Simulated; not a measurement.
# Layer-resolved density of states of 1T-TaO₂ under 1T-VS₂

The density of states of 1T-TaO₂ under 1T-VS₂, projected onto the atoms of each layer (r²SCAN-D4, 18 × 18 k-points in the plane). Symbols along the top name the layers, the dashed line is the Fermi level. The brightest or darkest 1 % of values share one colour.

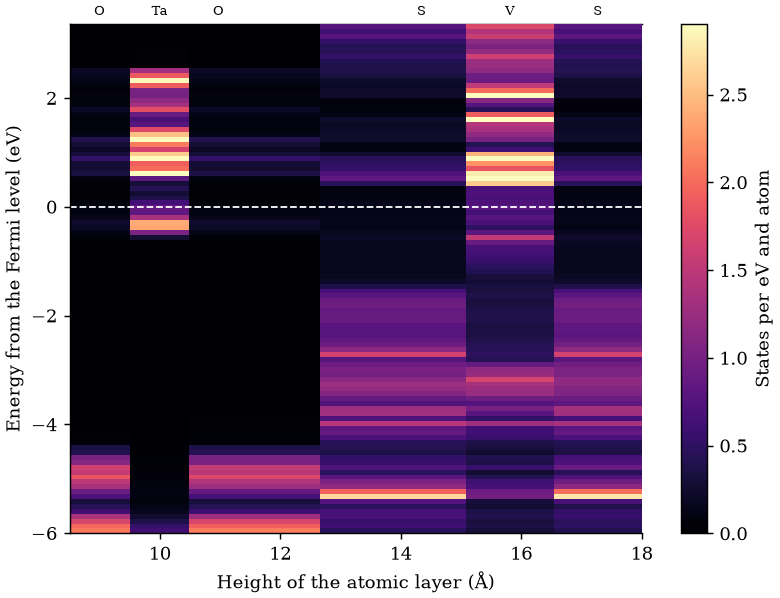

Within 1 eV of the Fermi level the V layer at 15.8 Å has the most states, 1.45 per eV and atom, and the O layers at 9.0 and 11.0 Å the fewest, 0.13. Only some of the empty bands were computed, so the map stops below the last of them and may lack states near its top. Spin–orbit coupling is left out. Both sheets share one cell in the plane, so at least one of them is strained.

Run time: 2.4 min on 4 threads of Intel Xeon Platinum 8375C at 2.90GHz (Ice Lake), shared host (SCF, bands and DOS, r2SCAN-D4, spin-polarised, TaVS2O2, 6 atoms, k-mesh 18×18×1, cutoff 500 eV).
